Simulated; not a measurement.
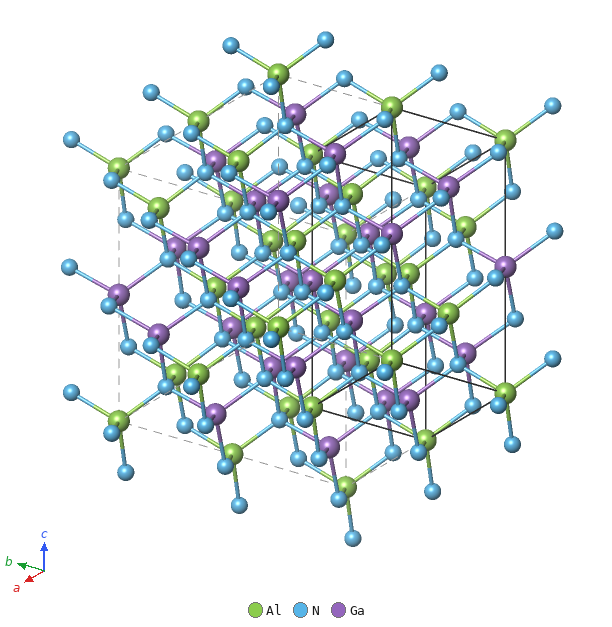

The figure gives a ball-and-stick picture of the atoms, viewed from a general direction. Solid lines give the conventional unit cell, repeated here 2×2×1 times. A few atoms beyond the faces are included.

AlGaN$_{2}$, space group I-42d (No. 122), a = 4.43 Å, b = 4.43 Å, c = 8.87 Å, α = 90.00°, β = 90.00°, γ = 90.00°.

Level of theory and settings: difference of finished runs, DFT, PBE, plane waves, PAW, a basis cut at 420 eV.

What does the calculation say: metal or gapped?

A semiconductor at this level, with a gap of 2.91 eV.

The structure comes from a structure type filled with these elements by a generator (whether the compound takes this form wasn't checked). Earlier steps of the study may have refined or changed the cell and positions. A calculation with the program used it as input.
